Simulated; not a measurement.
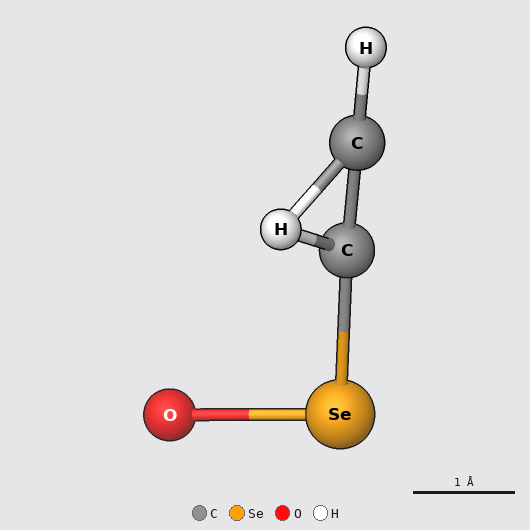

Starting geometry of the run.

The calculation was set up as follows.

```yaml
crystal:
  periodic: [false, false, false]
  atoms:
    - {symbol: C, position_ang: [1.700989, -0.339713, 0.360539]}
    - {symbol: C, position_ang: [0.504602, -0.483361, 0.300269]}
    - {symbol: Se, position_ang: [-1.291785, -0.764317, 0.275415]}
    - {symbol: O, position_ang: [-1.795681, 0.484783, -0.911714]}
    - {symbol: H, position_ang: [2.757491, -0.212799, 0.405341]}
    - {symbol: H, position_ang: [0.871046, 0.467610, 0.591770]}
basis:
  gaussian: {orbitals: def2-SVP}
hamiltonian: {xc: pbe, dispersion: d4}
relax: {f_tol: 0.03, max_steps: 250}
```

Command:

```sh
dft run in.yaml --threads 2 --pin off --events-out ev --progress --plain --max-ram 4352MiB
```

Output (its end):

```
mean field -69474.10441749 eV, -2553.1262461033 hartree, gradient 2.2e-5 eV, S^2 0.000000; 1 other end points of the search recorded, 0 dependent functions left out
the calculation of the forces begins
reference -69474.10444393 eV, -2553.1262470749 hartree; 28, 28 occupied and 56, 56 virtual orbitals, 921 factors
Total energy: -69474.22173304 eV, -2553.1305573704 hartree
Atom 0 at     1.572900    -0.035605     0.569709 Å, force     0.000978    -0.018562    -0.016040 eV/Å
Atom 1 at     0.324910    -0.353681     0.290234 Å, force    -0.014206     0.009395    -0.001454 eV/Å
Atom 2 at    -1.345657    -0.818219    -0.035007 Å, force    -0.005243     0.018012    -0.021286 eV/Å
Atom 3 at    -2.056049     0.146658    -1.186427 Å, force     0.002142    -0.020414     0.017754 eV/Å
Atom 4 at     2.425212    -0.480253     0.019032 Å, force     0.009093    -0.004110    -0.001164 eV/Å
Atom 5 at     1.825347     0.693302     1.364080 Å, force     0.007237     0.015680     0.022191 eV/Å
Dipole moment:     0.546649    -0.250952     0.461167 e Å
```

Timing: the run behind this (6 atoms in its input) took 14 s on 2 threads of Intel Xeon 6975P-C. The host was shared, so the time is rough. The program was a development build.
